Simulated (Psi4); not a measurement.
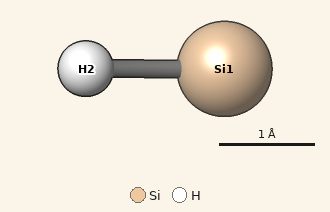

Figure 1. The structure as given in the input (ball-and-stick view, seen at a tilt; atoms are numbered from 1 in the order of the input).

## Single-point calculation of SiH

System: SiH, multiplicity 2, SMILES [SiH].
Method: B2PLYP/cc-pVDZ-DK, UKS, sfX2C (Psi4 1.11).

The geometry comes from this level: GFN2-xTB.

The input (job.inp)
```
memory 1600 mb

molecule mol {
  0 2
  Si     0.000000     0.000000     0.000000
  H      0.000000     0.000000     1.516560
  symmetry c1
}

set globals {
  reference uks
  puream true
  scf_type df
  dft_radial_points 99
  dft_spherical_points 590
  num_frozen_docc 5
  maxiter 150
  relativistic x2c
}

energy("b2plyp/cc-pVDZ-DK")
```

Machine: 1 thread of AMD EPYC (Zen 3), 64 GiB of memory available, shared host.

Run as:
```bash
psi4 job.inp job.out -n 1
```

Output
```
Psi4 1.11 release

Relativistic analytic gradients are not implemented yet, re-routing to finite differences.

   => Loading Basis Set <=

    Name: CC-PVDZ-DK
    Role: ORBITAL
    Keyword: BASIS

         ---------------------------------------------------------
                                   SCF
                              UKS Reference
                        1 Threads,   1525 MiB Core
         ---------------------------------------------------------

  ==> Geometry <==

    Molecular point group: c1
    Full point group: C_inf_v

    Geometry (in Angstrom), charge = 0, multiplicity = 2:

       Center              X                  Y                   Z               Mass
    ------------   -----------------  -----------------  -----------------  -----------------
         SI           0.000000000000     0.000000000000    -0.052732110791    27.976926534650
         H            0.000000000000     0.000000000000     1.463827889209     1.007825032230

  Running in c1 symmetry.

  Rotational constants: A = ************  B =      7.53463  C =      7.53463 [cm^-1]
  Rotational constants: A = ************  B = 225882.42627  C = 225882.42627 [MHz]
  Nuclear repulsion =    4.885056278274516

  Charge       = 0
  Multiplicity = 2
  Electrons    = 15
  Nalpha       = 8
  Nbeta        = 7

  ==> Algorithm <==

  SCF Algorithm Type is DF.
  DIIS enabled.
  MOM disabled.
  Fractional occupation disabled.
  Guess Type is SAD.
  Energy threshold   = 1.00e-06
  Density threshold  = 1.00e-06
  Integral threshold = 1.00e-12

  ==> Primary Basis <==

  Basis Set: CC-PVDZ-DK
    Blend: CC-PVDZ-DK
    Number of shells: 11
    Number of basis functions: 23
    Number of Cartesian functions: 24
    Spherical Harmonics?: true
    Max angular momentum: 2

  ==> DFT Potential <==

   => LibXC <=

    Version 7.1.2

   => Composite Functional: B2PLYP <=

    B2PLYP Double Hybrid Exchange-Correlation Functional

    Deriv               =              1
    GGA                 =           TRUE
    Meta                =          FALSE

    Exchange Hybrid     =           TRUE
    MP2 Hybrid          =           TRUE

   => Exchange Functionals <=

    0.4700     XC_GGA_X_B88

   => Exact (HF) Exchange <=

    0.5300               HF

   => Correlation Functionals <=

    0.7300     XC_GGA_C_LYP

   => MP2 Correlation <=

    0.2700       MP2

   => LibXC Density Thresholds  <==

    XC_GGA_C_LYP:  1.00E-14
    XC_GGA_X_B88:  1.00E-15

   => Molecular Quadrature <=

    Radial Scheme          =       TREUTLER
    Pruning Scheme         =           NONE
    Nuclear Scheme         =       TREUTLER

    Blocking Scheme        =         OCTREE
    BS radius alpha        =              1
    Pruning alpha          =              1
    Radial Points          =             99
    Spherical Points       =            590
    Total Points           =         110284
    Total Blocks           =            880
    Max Points             =            256
    Max Functions          =             23
    Weights Tolerance      =       1.00E-15

   => Loading Basis Set <=

    Name: (CC-PVDZ-DK AUX)
    Role: JKFIT
    Keyword: DF_BASIS_SCF

   => Loading Basis Set <=

    Name: (CC-PVDZ-DK AUX)
    Role: DECON
    Keyword: BASIS_RELATIVISTIC

  ==> Integral Setup <==

  DFHelper Memory: AOs need 0.001 GiB; user supplied 1.044 GiB.
  SCF_SUBTYPE=INCORE selected. In-core MEM_DF algorithm will be used.
  Using in-core AOs.

  ==> MemDFJK: Density-Fitted J/K Matrices <==

    J tasked:                   Yes
    K tasked:                   Yes
    wK tasked:                   No
    Memory [MiB]:              1068
    Algorithm:                 Core
    Schwarz Cutoff:           1E-12
    Mask sparsity (%):       0.0000
    Fitting Condition:        1E-10

   => Auxiliary Basis Set <=

  Basis Set: (CC-PVDZ-DK AUX)
    Blend: DEF2-UNIVERSAL-JKFIT
    Number of shells: 44
    Number of basis functions: 146
    Number of Cartesian functions: 175
    Spherical Harmonics?: true
    Max angular momentum: 4

  Cached 100.0% of DFT collocation blocks in 0.074 [GiB].

 OEINTS: Using relativistic (X2C) overlap, kinetic, and potential integrals.
         ------------------------------------------------------------
         Spin-Free X2C Integrals at the One-Electron Level (SFX2C-1e)
         ------------------------------------------------------------

  ==> X2C Options <==

    Computational Basis: CC-PVDZ-DK
    X2C Basis: (CC-PVDZ-DK AUX)
    The X2C Hamiltonian will be computed in the X2C Basis

    Comparing only 23 out of 48 elements of H_Dirac

    The 1-norm of |H_X2C - H_Dirac| is: 32.760136706743

    WARNING: The X2C and Dirac Hamiltonians have substatially different eigenvalues!
             This is probably caused by the recontraction of the basis set.

  Minimum eigenvalue in the overlap matrix is 3.8184459537E-02.
  Reciprocal condition number of the overlap matrix is 1.2651127631E-02.
    Using symmetric orthogonalization.

  ==> Pre-Iterations <==

  SCF Guess: Superposition of Atomic Densities via on-the-fly atomic UHF (no occupation information).

   -------------------------
    Irrep   Nso     Nmo
   -------------------------
     A         23      23
   -------------------------
    Total      23      23
   -------------------------

  ==> Iterations <==

                           Total Energy        Delta E     RMS |[F,P]|

   @DF-UKS iter SAD:  -289.97552976540032   -2.89976e+02   0.00000e+00
   @DF-UKS iter   1:  -290.43584931943889   -4.60320e-01   3.35683e-03 DIIS/ADIIS
   @DF-UKS iter   2:  -290.44080103544246   -4.95172e-03   6.90916e-04 DIIS/ADIIS
   @DF-UKS iter   3:  -290.44106885775039   -2.67822e-04   1.92665e-04 DIIS/ADIIS
   @DF-UKS iter   4:  -290.44110417054486   -3.53128e-05   3.74216e-05 DIIS
   @DF-UKS iter   5:  -290.44110589247231   -1.72193e-06   1.14133e-05 DIIS
   @DF-UKS iter   6:  -290.44110609900184   -2.06530e-07   4.88866e-06 DIIS
   @DF-UKS iter   7:  -290.44110614203828   -4.30364e-08   1.97097e-06 DIIS
   @DF-UKS iter   8:  -290.44110614937671   -7.33843e-09   3.81702e-07 DIIS
  Energy and wave function converged.

  ==> Post-Iterations <==

   Electrons on quadrature grid:
      Nalpha   =    7.9999999993 ; deviation = -6.909e-10
      Nbeta    =    6.9999999992 ; deviation = -7.539e-10
      Ntotal   =   14.9999999986 ; deviation = -1.445e-09

   @Spin Contamination Metric:   7.147859807E-03
   @S^2 Expected:                7.500000000E-01
   @S^2 Observed:                7.571478598E-01
   @S   Expected:                5.000000000E-01
   @S   Observed:                5.000000000E-01

    Orbital Energies [Eh]
    ---------------------

    Alpha Occupied:

       1A    -67.428520     2A     -5.683176     3A     -3.912022
       4A     -3.910707     5A     -3.903939     6A     -0.560741
       7A     -0.322902     8A     -0.229986

    Alpha Virtual:

       9A     -0.067718    10A      0.106369    11A      0.284448
      12A      0.355511    13A      0.363837    14A      0.379487
      15A      0.412683    16A      0.419473    17A      0.423272
      18A      0.426612    19A      0.530688    20A      0.849378
      21A      1.525683    22A      1.528006    23A      1.986124

    Beta Occupied:

       1A    -67.424805     2A     -5.678785     3A     -3.908779
       4A     -3.901909     5A     -3.895348     6A     -0.524583
       7A     -0.306772

    Beta Virtual:

       8A     -0.057486     9A     -0.021132    10A      0.117519
      11A      0.296250    12A      0.360577    13A      0.383423
      14A      0.411896    15A      0.429123    16A      0.458938
      17A      0.469290    18A      0.469980    19A      0.539770
      20A      0.856554    21A      1.524742    22A      1.534430
      23A      1.988375

    Final Occupation by Irrep:
              A
    DOCC [     7 ]
    SOCC [     1 ]
    NA   [     8 ]
    NB   [     7 ]

  @DF-UKS Final Energy:  -290.44110614937671

   => Energetics <=

    Nuclear Repulsion Energy =              4.8850562782745159
    One-Electron Energy =                -411.8038903433157429
    Two-Electron Energy =                 126.6233046312692352
    DFT Exchange-Correlation Energy =     -10.1455767156047063
    Empirical Dispersion Energy =           0.0000000000000000
    VV10 Nonlocal Energy =                  0.0000000000000000
    Total Energy =                       -290.4411061493767079

  UHF NO Occupations:
  HONO-2 :    6  A 1.9999352
  HONO-1 :    7  A 1.9964849
  HONO-0 :    8  A 1.0000000
  LUNO+0 :    9  A 0.0035151
  LUNO+1 :   10  A 0.0000648
  LUNO+2 :   11  A 0.0000002
  LUNO+3 :   12  A 0.0000000

Computation Completed

Properties will be evaluated at   0.000000,   0.000000,   0.000000 [a0]

Properties computed using the SCF density matrix

 Multipole Moments:

 ------------------------------------------------------------------------------------
     Multipole            Electronic (a.u.)      Nuclear  (a.u.)        Total (a.u.)
 ------------------------------------------------------------------------------------

 L = 1.  Multiply by 2.5417464519 to convert [e a0] to [Debye]
 Dipole X            :         -0.0000000            0.0000000           -0.0000000
 Dipole Y            :          0.0000000            0.0000000            0.0000000
 Dipole Z            :         -1.2870647            1.3711443            0.0840797
 Magnitude           :                                                    0.0840797

 ------------------------------------------------------------------------------------

	total time  =          3 seconds =       0.05 minutes

   => Loading Basis Set <=

    Name: (CC-PVDZ-DK AUX)
    Role: RIFIT
    Keyword: DF_BASIS_MP2

	 --------------------------------------------------------
	                          DF-MP2
	      2nd-Order Density-Fitted Moller-Plesset Theory
	              UMP2 Wavefunction,   1 Threads

	 --------------------------------------------------------

	 --------------------------------------------------------
	                 NBF =    23, NAUX =   223
	 --------------------------------------------------------
	   CLASS    FOCC     OCC    AOCC    AVIR     VIR    FVIR
	   ALPHA       5       8       3      15      15       0
	    BETA       5       7       2      16      16       0
	 --------------------------------------------------------

	-----------------------------------------------------------
	 ==================> DF-MP2 Energies <====================
	-----------------------------------------------------------
	 Reference Energy          =    -290.4411061493767079 [Eh]
	 Singles Energy            =      -0.0000000000000000 [Eh]
	 Same-Spin Energy          =      -0.0100759873294271 [Eh]
	 Opposite-Spin Energy      =      -0.0734215908945748 [Eh]
	 Correlation Energy        =      -0.0834975782240019 [Eh]
	 Total Energy              =    -290.5246037276007200 [Eh]
	-----------------------------------------------------------
	 ================> DF-SCS-MP2 Energies <==================
	-----------------------------------------------------------
	 SCS Same-Spin Scale       =       0.3333333333333333 [-]
	 SCS Opposite-Spin Scale   =       1.2000000000000000 [-]
	 SCS Same-Spin Energy      =      -0.0033586624431424 [Eh]
	 SCS Opposite-Spin Energy  =      -0.0881059090734897 [Eh]
	 SCS Correlation Energy    =      -0.0914645715166321 [Eh]
	 SCS Total Energy          =    -290.5325707208933181 [Eh]
	-----------------------------------------------------------

    B2PLYP Energy Summary
    ---------------------
    DFT Reference Energy                  =  -290.4411061493767079
    Scaled MP2 Correlation                =    -0.0225443461204805
    @Final double-hybrid DFT total energy =  -290.4636504954971770

	total time  =          0 seconds =       0.00 minutes

    Psi4 run time: 0:00:03.48
```

Results in brief

```tsv
quantity	value
outcome	converged
total energy	−290.463650 hartree
SCF energy	−290.441106 hartree
basis functions	23
⟨S²⟩	0.757
wall time	5.1 s
peak memory	0.3 GiB
```
